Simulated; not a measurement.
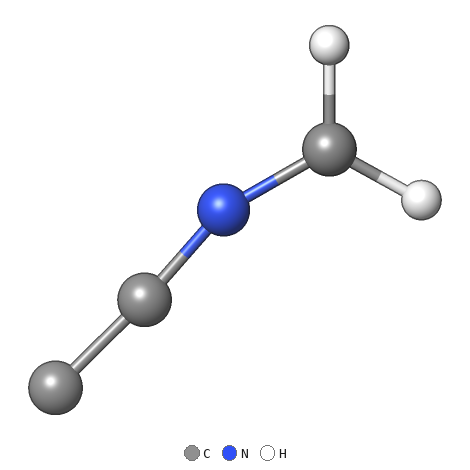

The picture comes from a calculation with the program.

Charge 0, doublet.

Description:

Formula C₃H₂N. As SMILES it reads `[C]#CN=C`. It has no ring. Among its groups: imine. It is an open-shell species. All atoms lie on one plane. Coordination, clear cases only: 1 C linear; 1 C trigonal planar.

Run time: the PBE0-D4/def2-TZVP relaxation behind this (6 atoms in its input) needed 31 s of wall time on 2 threads of Arm Neoverse V2. The host was shared with other jobs. The program was a development build.
